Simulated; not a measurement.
# The band structure of 2H-WSTe monolayer

2H-WSTe monolayer, with a = 3.330 Å in the plane. The plot shows bands taken from a PBE calculation by the program (a plane-wave cutoff of 420 eV and 18 × 18 × 1 k-points). Zero is the top of the valence band.

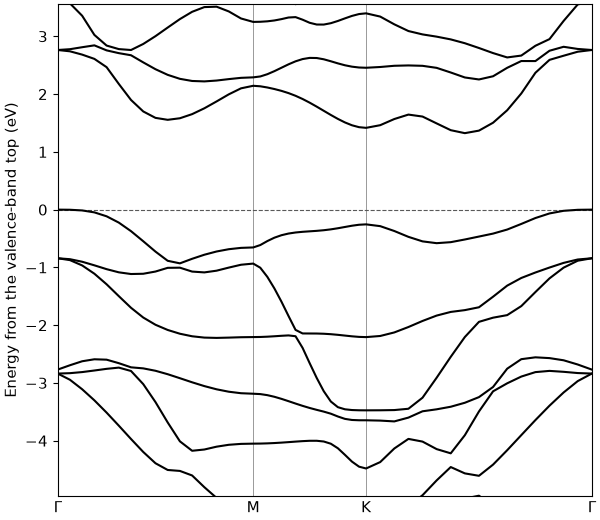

**Where on the path does the valence band peak?** At Γ.

**Where does the lowest empty state lie?** Between K and Γ (about 44 % of the way from K).

**Is the gap on this path direct, and how large is it?** Indirect, 1.32 eV; the smallest vertical gap is 1.67 eV.

Gaps from PBE tend to fall short of measured ones, often by a third or more. Spin–orbit coupling is left out.

Cost of the run (SCF, bands and DOS, PBE-D3(BJ), TeWS, 3 atoms, k-mesh 18×18×1, cutoff 420 eV): 15 s of wall time on 2 threads of Arm Neoverse V2, shared host.
